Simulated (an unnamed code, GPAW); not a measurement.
# 1T-HfS2 under 1T-MnSeTe, AA in an electric field

Wanted: the out-of-plane polarisability of 1T-HfS2 under 1T-MnSeTe, AA.

Main program and level: GPAW 26.7.0 and the unnamed code; unnamed-code plane waves; layer without images along its normal, relaxation of atoms and in-plane cell, with D3(BJ) dispersion, in the first sound run; inputs show where later runs differ.

**1. Starting point**

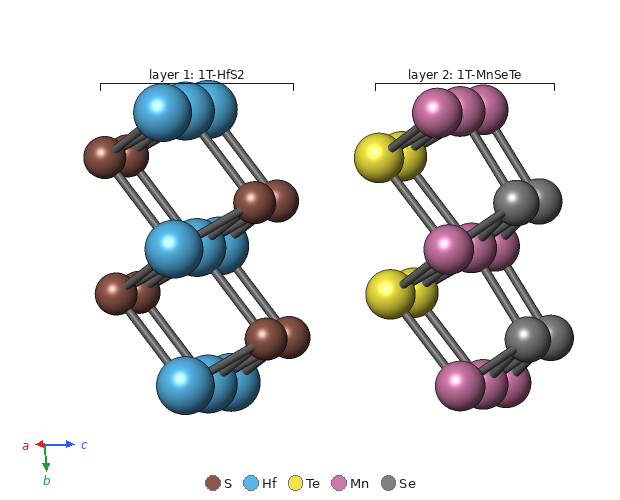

Start, viewed from the side, with the c axis across the page; sulfur brown, hafnium blue, tellurium yellow, manganese pink, selenium grey. 2×2×1 cells are drawn. Some periodic images of atoms are drawn too.

The cell holds 6 atoms: 2 S, 1 Hf, 1 Te, 1 Mn and 1 Se. Cell: a = 3.639 Å, b = 3.639 Å, c = 27.282 Å, α = 90.0°, β = 90.0°, γ = 120.0°. Regions: layer 1: 1T-HfS2, 3 atoms (2 S and 1 Hf); layer 2: 1T-MnSeTe, 3 atoms (1 Te, 1 Mn and 1 Se). Vacuum lies along c.

**2. Relaxation**

The atoms are relaxed first, since the surface dipole, and with it the work function, follows the positions of the outer layers.

Input file input.yaml:

```yaml
crystal:
  lattice:
    - [3.63863825, 0.0, 0.0]
    - [-1.819319125, 3.1511531597, 0.0]
    - [0.0, 0.0, 27.282416523]
  atoms:
    - { symbol: S, position: [0.6666666667, 0.3333333333, 0.3298828017] }
    - { symbol: Hf, position: [0.0, 0.0, 0.3887514725] }
    - { symbol: S, position: [0.3333333333, 0.6666666667, 0.4476201432] }
    - { symbol: Te, position: [0.6666666667, 0.3333333333, 0.5630791238] }
    - { symbol: Mn, position: [0.0, 0.0, 0.622384157], spin: 4.0 }
    - { symbol: Se, position: [0.3333333333, 0.6666666667, 0.6701171983] }
  periodic: [true, true, false]
magnetization:
  spin_polarized: true
kpoints:
  mp_grid: { grid: [9, 9, 1] }
hamiltonian:
  xc: pbe
  dispersion: d3bj
scf:
  occupations: { method: fermi_dirac, width: 0.05 }
relax:
  f_tol: 0.01
  max_steps: 90
  cell: {}
```

Launch:

```console
> dft run input.yaml --threads 4 --pin off --max-ram 8192MiB --backend cpu --events-out ev --progress --plain --runs-dir out
```

Numbers of over 12 decimals in the logs are rounded to 6 here.

Log:

```text
Warning: crystal.periodic: the lattice vector that does not repeat stood 0.000° off the slab's normal, 27.282 Å along it as the deck builds it. The run solves the slab on a vector along the normal, 42.365 Å long, with every atom where it was (on the deck's vector they left 18.00 Å outside them, and the widest stretch free of ions among them is 3.15 Å). A fractional position that the run reports is one of the run's ce [...]
crystal.periodic: the lattice vector that does not repeat stood 0.000° off the slab's normal, 27.282 Å along it as the deck builds it. The run solves the slab on a vector along the normal, 42.365 Å long, with every atom where it was (on the deck's vector they left 18.00 Å outside them, and the widest stretch free of ions among them is 3.15 Å). A fractional position that the run reports is one of the run's cell, which [...]
Engine: dft, x86_64-unknown-linux-gnu
Pseudopotentials: kind: paw
Pseudopotential: S, paw, valence charge 6, recommended cutoff 420 eV (normal), S.paw
Pseudopotential: Hf, paw, valence charge 26, recommended cutoff 420 eV (normal), Hf.paw
Pseudopotential: Te, paw, valence charge 16, recommended cutoff 420 eV (normal), Te.paw
Pseudopotential: Mn, paw, valence charge 15, recommended cutoff 420 eV (normal), Mn.paw
Pseudopotential: Se, paw, valence charge 16, recommended cutoff 420 eV (normal), Se.paw
Functional definition: PBE
  parameter kappa = 0.804
  parameter beta = 0.066725
  exchange = pbe_x(kappa = kappa, mu = beta*pi^2/3)
  correlation = pbe_c(beta = beta)
Crystal: 6 atoms, lattice volume = 485.751 Å³
Basis set: ecut = 420 eV, 9357 PW (Γ), exchange–correlation on 50×50×576 points (8 copies of the dense FFT grid, shifted against one another)
Bands: 54, of which v1, the nominal top of the filled ones, is band 43 counted from 1 (42 counted from 0)
Symmetry: 6 space group operations
Space group: P3m1 (ITA 156), of the structure as read, at distance tolerance 7.9e-5 Å
Magnetic group: BNS 156.49 (UNI 1279), of the structure as read, at distance tolerance 7.9e-5 Å
k-points: 12 of 81 (time reversal used)
Non-local potential: S, projectors of the file, l = 0: 2, l = 1: 2, l = 2: 2
Non-local potential: Hf, projectors of the file, l = 0: 3, l = 1: 2, l = 2: 2, l = 3: 3
Non-local potential: Te, projectors of the file, l = 0: 2, l = 1: 2, l = 2: 2, l = 3: 2
Non-local potential: Mn, projectors of the file, l = 0: 3, l = 1: 2, l = 2: 3, l = 3: 1
Non-local potential: Se, projectors of the file, l = 0: 2, l = 1: 2, l = 2: 3, l = 3: 1
PAW form: soft (Blöchl's): semilocal exchange-correlation on the pseudo side does not see the compensation charge
PAW one-centre angular grid: S, 110 points (default); XC on 64 Gauss nodes
PAW one-centre angular grid: Hf, 590 points (default); XC on 64 Gauss nodes
PAW one-centre angular grid: Te, 590 points (default); XC on 64 Gauss nodes
PAW one-centre angular grid: Mn, 590 points (default); XC on 64 Gauss nodes
PAW one-centre angular grid: Se, 590 points (default); XC on 64 Gauss nodes
Starting moments: Σ|m| = 4 μB on 1 of 6 sites
Initial wavefunctions: pseudopotential atomic-orbital guess
Functional: x = pbe(κ = 0.804, μ = 0.219515), c = pbe(β = 0.066725)
SCF iter   1: F=—  HF=-33881.102356 eV  |F-HF|=—  |Δ(HF+E_count)|=         —  Δρ=1.39e-2 (↑1.39e-2 ↓1.23e-2)  dr2=5.12e0  dr2_m=1.95e-1  M=3.112 μB ∫|m|=3.998 μB  β_m=0.30  ethr=3.10e-3  ⟨swp⟩=15.2  Hψ=8073  notcnv=0  defer=10
Mixer restart at iter 1: flushing history
preconditioner: auto → LDOS  [metal: Δε(μ)=0.054 eV  Ē_g=10.538 eV  σ=0.050 eV  W_gap=0.25  n_scr=56 (ndim 8)  ℏωp=11.8 eV  f_vac=0.697  D(μ)=1.68/eV (n_scr^D=10)]
spin=Collinear: LDOS preconditioning applied to the charge; magnetization (m = ρ↑ − ρ↓) channel mixes plain (no charge-response kernel on spin).
SCF iter   2: F=—  HF=-33880.325668 eV  |F-HF|=—  |Δ(HF+E_count)|=   7.77e-1  Δρ=8.69e-3 (↑8.69e-3 ↓7.15e-3)  dr2=1.15e0  dr2_m=1.27e-1  M=3.045 μB ∫|m|=3.957 μB  β_m=0.38  ethr=3.10e-3  ⟨swp⟩=3.8  Hψ=2307  notcnv=0  defer=96
SCF iter   3: F=—  HF=-33880.384422 eV  |F-HF|=—  |Δ(HF+E_count)|=   5.88e-2  Δρ=5.30e-3 (↑5.30e-3 ↓4.21e-3)  dr2=1.98e-1  dr2_m=6.51e-2  M=2.987 μB ∫|m|=3.871 μB  β_m=0.54  ethr=1.35e-3  ⟨swp⟩=3.0  Hψ=2259  notcnv=0  defer=96
SCF iter   4: F=—  HF=-33880.534380 eV  |F-HF|=—  |Δ(HF+E_count)|=         —  Δρ=4.93e-3 (↑4.93e-3 ↓4.62e-3)  dr2=2.89e-2  dr2_m=9.90e-2  M=2.893 μB ∫|m|=3.526 μB  β_m=0.54  ethr=2.33e-4  ⟨swp⟩=3.8  Hψ=2706  notcnv=0  defer=89
SCF iter   5: F=—  HF=-33880.538817 eV  |F-HF|=—  |Δ(HF+E_count)|=   4.44e-3  Δρ=2.80e-3 (↑2.80e-3 ↓2.57e-3)  dr2=6.51e-3  dr2_m=3.16e-2  M=2.876 μB ∫|m|=3.464 μB  β_m=0.77  ethr=3.40e-5  ⟨swp⟩=3.2  Hψ=3019  notcnv=0  defer=87
SCF iter   6: F=—  HF=-33880.544822 eV  |F-HF|=—  |Δ(HF+E_count)|=   6.01e-3  Δρ=9.52e-4 (↑8.12e-4 ↓9.52e-4)  dr2=2.14e-2  dr2_m=2.08e-3  M=2.858 μB ∫|m|=3.385 μB  β_m=0.69  ethr=7.66e-6  ⟨swp⟩=3.0  Hψ=3132  notcnv=0  defer=87
SCF iter   7: F=—  HF=-33880.539300 eV  |F-HF|=—  |Δ(HF+E_count)|=   5.52e-3  Δρ=2.29e-4 (↑2.15e-4 ↓2.29e-4)  dr2=3.20e-3  dr2_m=5.71e-5  M=2.863 μB ∫|m|=3.380 μB  β_m=0.66  ethr=7.66e-6  ⟨swp⟩=3.0  Hψ=2929  notcnv=0  defer=84
SCF iter   8: F=—  HF=-33880.539173 eV  |F-HF|=—  |Δ(HF+E_count)|=   1.27e-4  Δρ=1.13e-4 (↑1.13e-4 ↓8.47e-5)  dr2=6.61e-4  dr2_m=9.09e-6  M=2.865 μB ∫|m|=3.378 μB  β_m=0.60  ethr=3.77e-6  ⟨swp⟩=2.8  Hψ=2175  notcnv=0  defer=84
SCF iter   9: F=—  HF=-33880.539184 eV  |F-HF|=—  |Δ(HF+E_count)|=   1.05e-5  Δρ=3.38e-5 (↑3.07e-5 ↓3.38e-5)  dr2=1.05e-5  dr2_m=2.30e-6  M=2.867 μB ∫|m|=3.380 μB  β_m=0.65  ethr=7.78e-7  ⟨swp⟩=2.8  Hψ=2041  notcnv=0  defer=84
SCF iter  10: F=—  HF=-33880.539196 eV  |F-HF|=—  |Δ(HF+E_count)|=   1.28e-5  Δρ=1.19e-5 (↑1.19e-5 ↓1.13e-5)  dr2=4.06e-6  dr2_m=2.82e-7  M=2.867 μB ∫|m|=3.380 μB  β_m=0.62  ethr=1.23e-8  ⟨swp⟩=3.4  Hψ=2974  notcnv=0  defer=84
SCF iter  11: F=—  HF=-33880.539198 eV  |F-HF|=—  |Δ(HF+E_count)|=   1.65e-6  Δρ=7.54e-6 (↑7.53e-6 ↓7.54e-6)  dr2=4.19e-7  dr2_m=1.95e-7  M=2.867 μB ∫|m|=3.379 μB  β_m=0.68  ethr=4.78e-9  ⟨swp⟩=2.9  Hψ=2379  notcnv=0  defer=84
SCF iter  12: F=—  HF=-33880.539199 eV  |F-HF|=—  |Δ(HF+E_count)|=   6.34e-7  Δρ=2.64e-6 (↑2.32e-6 ↓2.64e-6)  dr2=2.36e-7  dr2_m=3.69e-9  M=2.867 μB ∫|m|=3.379 μB  β_m=0.64  ethr=4.93e-10  ⟨swp⟩=3.2  Hψ=2653  notcnv=0  defer=84
SCF iter  13: F=-33880.539199 eV  HF=-33880.539199 eV  |F-HF|=8.59e-10  |Δ(HF+E_count)|=   1.73e-8  Δρ=7.53e-7 (↑6.29e-7 ↓7.53e-7)  dr2=3.59e-8  dr2_m=9.71e-10  M=2.867 μB ∫|m|=3.379 μB  ethr=1.18e-10  ⟨swp⟩=4.4  Hψ=5405  notcnv=0
[...]
relax step  14: F+E_penalty+E_count = -33880.99043154 eV  Δ(F+E_penalty+E_count) = -5.673e-5 eV  max|allowed force component| = 2.410e-2 eV/Å  Δτ_max = 0.0042 Å  P = -0.029 N/m  Ω = 481.227 Å³  energy of the carried Pulay correction = +1.923e-4 eV  fix = [c, alpha, beta]  reactions: c -0.000 N/m  (6 SCF iters, dr2 threshold 8.55e-8 eV, accepted)
relax step  15: F+E_penalty+E_count = -33880.99045630 eV  Δ(F+E_penalty+E_count) = -2.476e-5 eV  max|allowed force component| = 4.642e-3 eV/Å  Δτ_max = 0.0031 Å  P = -0.010 N/m  Ω = 481.468 Å³  energy of the carried Pulay correction = +1.820e-4 eV  fix = [c, alpha, beta]  reactions: c -0.000 N/m  (5 SCF iters, dr2 threshold 3.63e-8 eV, accepted)
Initial wavefunctions: pseudopotential atomic-orbital guess (no wavefunctions were taken with the density)
iter 1 solved again at ethr=3.19e-6 eV; its pass at ethr=3.10e-3 eV (dr2=2.71e-3 eV) is discarded
SCF iter   1: F=—  HF=-33880.990115 eV  |F-HF|=—  |Δ(HF+E_count)|=         —  Δρ=3.84e-6 (↑3.45e-6 ↓3.84e-6)  dr2=4.57e-7  dr2_m=6.84e-9  M=2.928 μB ∫|m|=3.481 μB  β_m=0.65  ethr=3.19e-6  ⟨swp⟩=4.9  Hψ=12928  notcnv=0
eigensolver tolerance schedule: the retry pair's looser diagonalisation over-reported the residual by 5933.94 of it (diagonalisation noise at an unbounded share of the residual, at the tolerance the schedule requests for it); recorded, not acted on — ethr = c·dr2/N_el stays at c = 1.0e-1
preconditioner: auto → LDOS  [metal: Δε(μ)=0.129 eV  Ē_g=10.622 eV  σ=0.050 eV  W_gap=0.49  n_scr=24 (ndim 8)  ℏωp=11.8 eV  f_vac=0.707  D(μ)=2.16/eV (n_scr^D=12)]
spin=Collinear: LDOS preconditioning applied to the charge; magnetization (m = ρ↑ − ρ↓) channel mixes plain (no charge-response kernel on spin).
SCF iter   2: F=—  HF=-33880.990262 eV  |F-HF|=—  |Δ(HF+E_count)|=   1.46e-4  Δρ=3.91e-6 (↑3.91e-6 ↓1.91e-6)  dr2=9.26e-8  dr2_m=1.93e-8  M=2.928 μB ∫|m|=3.481 μB  β_m=0.42  ethr=5.38e-10  ⟨swp⟩=5.6  Hψ=4648  notcnv=0
SCF iter   3: F=—  HF=-33880.990262 eV  |F-HF|=—  |Δ(HF+E_count)|=   1.35e-8  Δρ=1.72e-6 (↑1.72e-6 ↓1.11e-6)  dr2=1.75e-8  dr2_m=3.66e-9  M=2.928 μB ∫|m|=3.481 μB  β_m=0.59  ethr=1.09e-10  ⟨swp⟩=3.4  Hψ=2491  notcnv=0
SCF iter   4: F=—  HF=-33880.990262 eV  |F-HF|=—  |Δ(HF+E_count)|=   1.66e-8  Δρ=3.69e-7 (↑3.69e-7 ↓2.60e-7)  dr2=3.95e-9  dr2_m=1.66e-10  M=2.928 μB ∫|m|=3.481 μB  β_m=0.61  ethr=2.05e-11  ⟨swp⟩=3.3  Hψ=2626  notcnv=0
SCF iter   5: F=—  HF=-33880.990262 eV  |F-HF|=—  |Δ(HF+E_count)|=   4.81e-9  Δρ=1.63e-7 (↑1.63e-7 ↓1.11e-7)  dr2=9.81e-10  dr2_m=4.01e-11  M=2.928 μB ∫|m|=3.481 μB  β_m=0.54  ethr=4.65e-12  ⟨swp⟩=3.0  Hψ=2464  notcnv=0
SCF iter   6: F=—  HF=-33880.990262 eV  |F-HF|=—  |Δ(HF+E_count)|=   1.13e-9  Δρ=1.56e-7 (↑1.56e-7 ↓7.80e-8)  dr2=1.66e-10  dr2_m=3.71e-11  M=2.928 μB ∫|m|=3.481 μB  β_m=0.55  ethr=1.15e-12  ⟨swp⟩=2.7  Hψ=2125  notcnv=0
SCF iter   7: F=—  HF=-33880.990262 eV  |F-HF|=—  |Δ(HF+E_count)|=  6.55e-10  Δρ=3.76e-8 (↑3.76e-8 ↓3.72e-8)  dr2=7.87e-12  dr2_m=4.20e-12  M=2.928 μB ∫|m|=3.481 μB  β_m=0.77  ethr=1.00e-12  ⟨swp⟩=2.5  Hψ=1618  notcnv=0
SCF iter   8: F=—  HF=-33880.990262 eV  |F-HF|=—  |Δ(HF+E_count)|=  1.46e-10  Δρ=3.85e-8 (↑1.01e-8 ↓3.85e-8)  dr2=1.67e-11  dr2_m=2.00e-12  M=2.928 μB ∫|m|=3.481 μB  β_m=0.89  ethr=1.00e-12  ⟨swp⟩=1.4  Hψ=1394  notcnv=0
SCF iter   9: F=-33880.990262 eV  HF=-33880.990262 eV  |F-HF|=2.76e-10  |Δ(HF+E_count)|=  1.75e-10  Δρ=2.36e-8 (↑2.36e-8 ↓1.10e-8)  dr2=5.73e-12  dr2_m=2.13e-13  M=2.928 μB ∫|m|=3.481 μB  ethr=1.00e-12  ⟨swp⟩=7.3  Hψ=7285  notcnv=0
WARN: dispersion: an atom stands within reach of a switch of its C6 between two reference coordination numbers of its element: through that C6 alone, e_disp changes by 0.025 eV or more while the distances to its neighbours run over a stretch of 0.05 Å that contains this geometry (sites counted from 0 in the run's list of atoms or, in a supercell that it derives, in that cell's: here a list of 6) — site 4 (Mn): coordination number 5.710 (about 5.50 to 5.92 with every neighbour 0.05 Å farther or nearer), switch near 5.763 between the references 1.641 (weight 0.97) and 9.885 (weight 0.03), e_disp changing by some 0.19 eV. [rest of the remark cut]
SCF 16 converged in 9 iterations: F = -33880.990262 eV  dr2 = 5.73e-12
relax step  16: F+E_penalty+E_count = -33880.99026166 eV  Δ(F+E_penalty+E_count) = +1.946e-4 eV  max|allowed force component| = 4.673e-3 eV/Å  Δτ_max = 0.0000 Å  P = -0.008 N/m  Ω = 481.468 Å³  fix = [c, alpha, beta]  reactions: c -0.000 N/m  stress off target by 8.39e-3 N/m on what of the cell is left free  SCF on the basis re-selected at this cell (its energy is not comparable with the rows above)  (9 SCF iters)
basis re-selected at this cell: Δ(F+E_penalty+E_count) = +1.946e-4 eV, ΔP = +0.002 N/m vs the last step (what re-selecting the basis moved, of the pressure what is left beyond the Pulay correction that the steps carried, after the strain that the cell walked since its last selection, with what the two solves' SCF thresholds leave and, on support functions, any second-order correction that the steps lacked; it is no m [...]
SCF converged after 9 iterations
Magnetization: 2.9284 μB (43.9642 up, 41.0358 down)
Absolute magnetization: 3.4792 μB (∫|ρ↑−ρ↓|, with the PAW one-centre terms)
Spin contamination: 0.2005 ħ² per cell (⟨S²⟩ above its minimum at these occupations)
Per-site moments (μB) at R_I (Å): [(-0.000322821, 1.049534), (0.00156362, 1.049534), (-0.00217954, 1.053292), (-0.101393, 1.116436), (2.958576, 1.027215), (-0.055146, 1.027215)]
Free energy (F): -33880.990262 eV
Harris-Foulkes:  -33880.990262 eV  (|F-HF|=2.76e-10)
Internal energy: -33880.972784 eV  (E = F + TS)
E sigma→0 (E₀):  -33880.981523 eV
Entropy (-TS):   -0.017477 eV (-2.913 meV/atom)
Fermi energy:    -5.155680 eV
--- Per-component energies (eV) ---
  E_band       = -2419.145387
  E_kinetic    = 1235.031112
  E_local      = -406950.555518  (includes V_loc(G=0)·N_el)
  E_nonlocal   = -1848.166966
  E_hartree    = 202489.265412
  E_xc         = -835.010595
  E_vxc        = -786.885451  (∫ρ·V_xc dr)
  E_paw        = -16002.892239  (= ΣΔE_a)
  E_vpaw       = 952.901472  (= ΣTr[D̂ρ^β])
  E_aug_tail   = -0.000786  (compensation charges beyond the density's cutoff)
  E_ewald      = 188033.322619
  E_disp       = -1.965823  (pairwise vdW)
  E_smearing   = -0.017477  (= −TS)
  E_closure    = 0.000000  (closes the sum)
  Σ components = -33880.990262   (vs F -33880.990262, Δ=0.00e0)
--- Forces (eV/Å), atoms counted from 1 ---
  atom   1  S      0.00000000     0.00000000    -0.00000021
  atom   2  Hf     0.00000000     0.00000000    -0.00005284
  atom   3  S      0.00000000    -0.00000000     0.00096363
  atom   4  Te     0.00000000     0.00000000     0.00467321
  atom   5  Mn    -0.00000000    -0.00000000    -0.00306055
  atom   6  Se     0.00000000    -0.00000000    -0.00252288
  max |Σ_I F_I| component: 3.65e-7 eV/Å
--- 2D stress c σ (N/m, compression-positive) ---
       -0.008394      -0.000000      -0.000000
       -0.000000      -0.008394       0.000000
       -0.000000       0.000000      -0.000000
  P = ½ c Tr σ = -0.0084 N/m
--- Relaxed structure (15 steps of the walk, 12 accepted, 1 SCFs on fresh bases) ---
  F+E_penalty+E_count = -33880.99026166 eV   max|allowed force component| = 4.673e-3 eV/Å   (the final SCF, on the basis selected at the relaxed cell)
  cell:  # Å, volume = 481.4675 Å³
    - [3.622559, 0, 0]
    - [-1.811279, 3.137228, 0]
    - [0, 0, 42.364833]
  atoms:
    - { symbol: S, position: [0.666667, 0.333333, 0.217708] }
    - { symbol: Hf, position: [2.3236337380611697e-18, 0, 0.251908] }
    - { symbol: S, position: [0.333333, 0.666667, 0.286484] }
    - { symbol: Te, position: [0.666667, 0.333333, 0.358974] }
    - { symbol: Mn, position: [-1.9179578811362294e-18, 0, 0.399523] }
    - { symbol: Se, position: [0.333333, 0.666667, 0.431427] }
```

Run time: 3.3 min. Hardware: 4 threads of Intel Xeon Platinum 8488C (Sapphire Rapids), shared host; peak memory 1.4 GiB; 12 min of CPU time.

The steps of the relaxation:

```csv
step,energy less that of the first step (eV),largest force component (eV/Å),volume (Å³)
1,0.0000,1.7703,485.75
2,-0.3693,3.2736,482.69
3,0.2289,2.6391,483.13
4,-0.3552,0.8578,485.52
5,-0.4189,0.5775,485.03
6,-0.4371,0.6589,480.83
7,-0.4478,0.3773,480.77
8,-0.4454,0.8370,481.23
9,-0.4506,0.1611,482.06
10,-0.4510,0.0723,481.63
11,-0.4510,0.0515,481.41
12,-0.4511,0.0505,481.28
13,-0.4512,0.0370,481.11
14,-0.4512,0.0241,481.23
15,-0.4513,0.0046,481.47
16*,-0.4511,0.0047,481.47
```

Relaxation steps marked * repeat the geometry before them on a plane-wave basis chosen anew for their cell, so energy and pressure can jump there. Relaxation steps 3, 4, 8 were tried and not accepted.

Forces are held to the 6 operations that the run works with; a distortion that breaks them can't arise in this run.

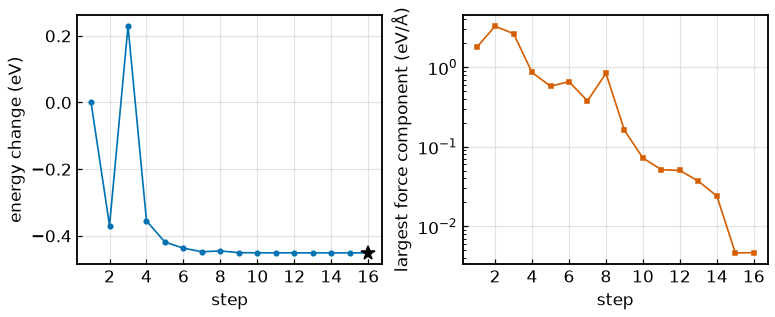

Energy and largest force along the relaxation. Stars mark steps on a basis chosen anew.

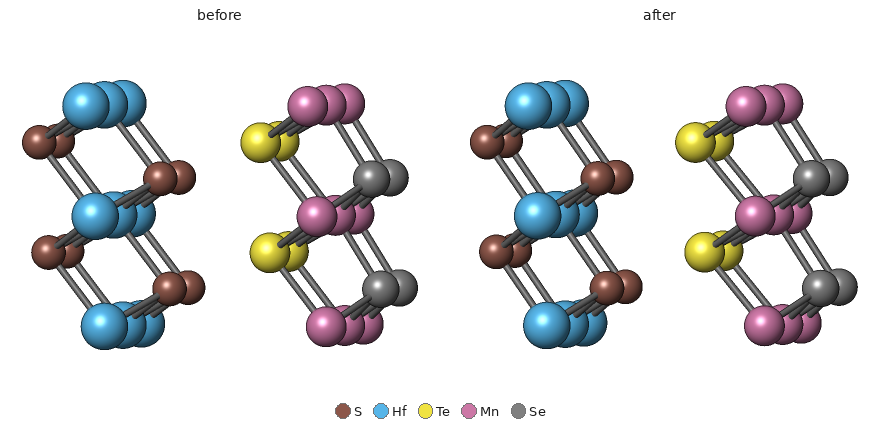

The structure before and after the relaxation, drawn at the same scale.

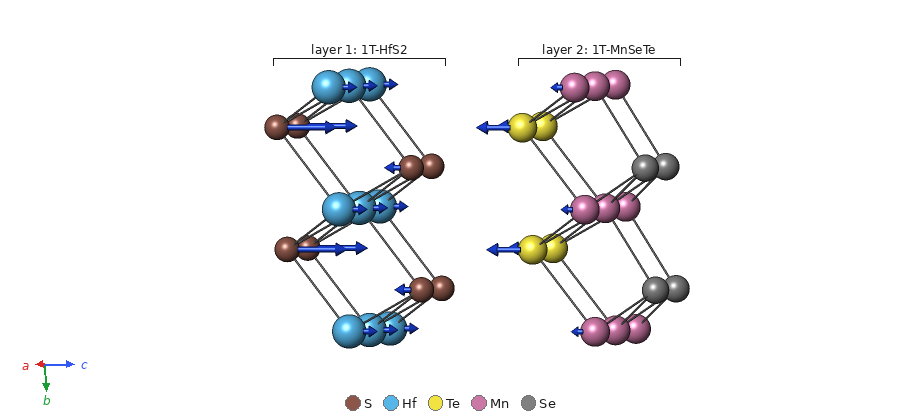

Displacements in the relaxation, exaggerated, measured against the changing cell; the longest in the cell stands for 0.22 Å. 2×2×1 cells are drawn. Some periodic images of atoms are drawn too.

```
cell as run  before  after  change
      a (Å)   3.639  3.623  -0.4 %
      b (Å)   3.639  3.623  -0.4 %
```

The atoms that moved most (Å, along periodic axes as changes of fractional coordinates times the final cell, across vacuum about the mean position):

```csv
atom,dx,dy,dz,length
S1,0.000,0.000,0.223,0.223
Te4,0.000,0.000,-0.154,0.154
S3,0.000,0.000,-0.075,0.075
Hf2,0.000,0.000,0.066,0.066
Mn5,0.000,0.000,-0.054,0.054
Se6,0.000,0.000,-0.005,0.005
```

The relaxed structure:

```xyz
6
Lattice="3.6226 0.0000 0.0000 -1.8113 3.1372 0.0000 0.0000 0.0000 42.3648" Properties=species:S:1:pos:R:3
S     1.8113    1.0457    9.2231
Hf    0.0000    0.0000   10.6720
S     0.0000    2.0915   12.1369
Te    1.8113    1.0457   15.2079
Mn    0.0000    0.0000   16.9257
Se    0.0000    2.0915   18.2773
```

This step gave:

- free energy: -33880.9903 eV
- smearing term TS: 0.01748 eV
- magnetization: 2.928 μB
- absolute magnetization: 3.479 μB
- site moments: -3.23e-4, 0.001564, -0.002180, -0.1014, 2.959, -0.05515 μB
- symmetry operations: 6

Site moment by atom:

```csv
atom,site moment (μB)
S1,0.00
Hf2,0.00
S3,0.00
Te4,-0.10
Mn5,2.96
Se6,-0.06
```

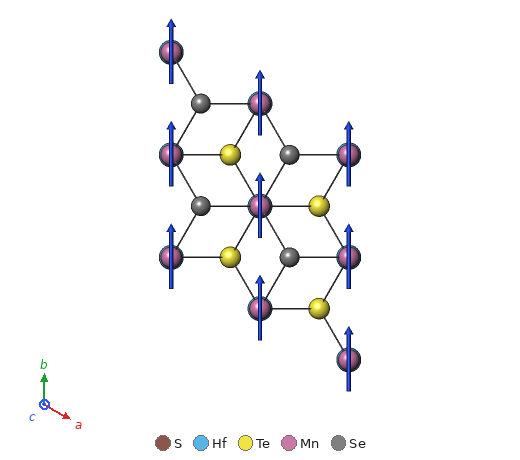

Site moment as arrows, the longest 2.96 μB. Up and down stand for the sign. Arrows give size and sign along the axis of quantisation, drawn up and down the page. S lies hidden behind other atoms in this view. 2×2×1 cells are drawn. Some periodic images of atoms are drawn too.

The relaxation lowered the energy of the cell by 0.451 eV.

(Part 1 of 3 ends here.)

[Logs are printed without paths, hosts, clocks, repeated set-up lines and the standing remarks that a program may print on its own settings, such as how far it seeks lower states.]

[Hosts, paths, dates, database ids (printed as entryN), source tags and the programs' standing remarks are cut or masked in the printed files.]
